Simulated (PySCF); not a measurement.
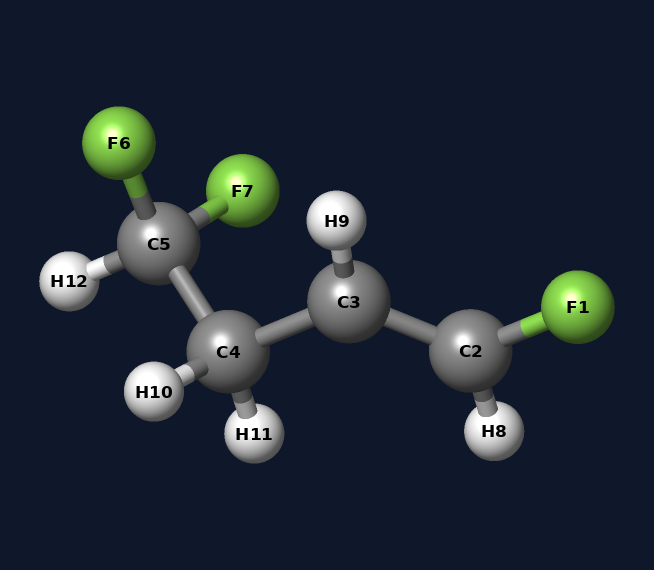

Every bond is drawn as one stick. The computed structure is the end point of a PBE0-D3(BJ)/def2-SVP optimisation. No frequency run is at hand to confirm it as a minimum. Method: PBE0/cc-pVTZ (PySCF 2.14.0).

List the Mayer bond orders of F1–C2, C2–C3, C2–H8, C3–C4, C3–H9, C4–C5, C4–H10, C4–H11, C5–F6, C5–F7, C5–H12.

```tsv
bond	Mayer order	length (Å)
F1–C2	1.12	1.328
C2–C3	1.82	1.328
C2–H8	0.97	1.096
C3–C4	0.97	1.493
C3–H9	0.94	1.094
C4–C5	0.96	1.513
C4–H10	0.94	1.104
C4–H11	0.96	1.101
C5–F6	1.11	1.354
C5–F7	1.13	1.350
C5–H12	0.98	1.105
```

Timing: the PBE0/cc-pVTZ NMR shielding run behind this (12 atoms in its input) took 32 s (wall time) on one thread of Arm Neoverse V2, with a peak memory of 1.1 GiB. The host was shared, so the time is rough.
